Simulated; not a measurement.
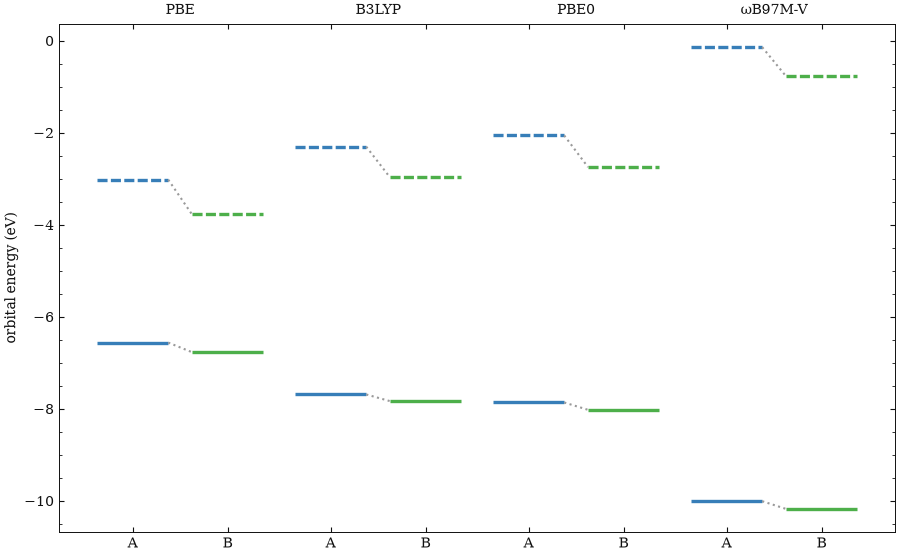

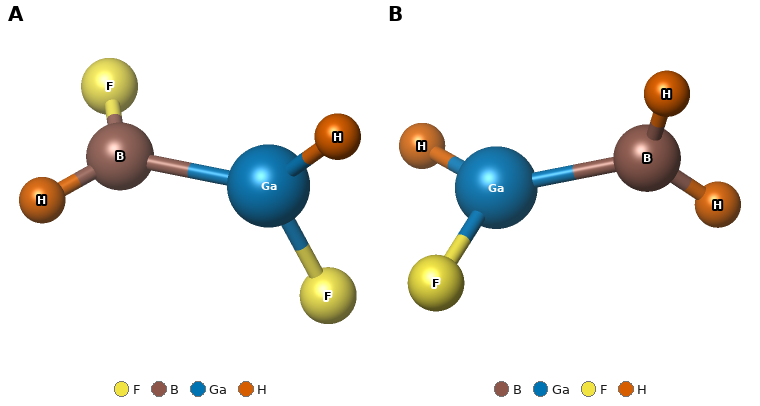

One change: A, GaBH₂F₂ (SMILES F[BH][GaH][F]), becomes B, GaBH₃F (SMILES [BH2][GaH][F]). F on B is replaced by H. HOMO (solid) and LUMO (dashed) computed in def2-TZVPP at PBE0-D4/def2-TZVP geometries, both minima by their frequencies, gas phase.

**What does the change do to HOMO and LUMO?**

PBE: the HOMO falls by 0.21 eV, the LUMO falls by 0.76 eV, and the separation goes from 3.54 to 2.99 eV. B3LYP: the HOMO falls by 0.15 eV, the LUMO falls by 0.67 eV, and the separation goes from 5.39 to 4.86 eV. PBE0: the HOMO falls by 0.16 eV, the LUMO falls by 0.69 eV, and the separation goes from 5.80 to 5.28 eV. ωB97M-V: the HOMO falls by 0.17 eV, the LUMO falls by 0.63 eV, and the separation goes from 9.87 to 9.41 eV.

**Do the functionals agree on the effect?**

They agree on the direction for both levels; the HOMO shift lies between −0.21 and −0.15 eV and the LUMO shift between −0.76 and −0.63 eV, while the separations themselves differ by up to 6.4 eV between functionals.

Caveats: one conformer of each flexible molecule.
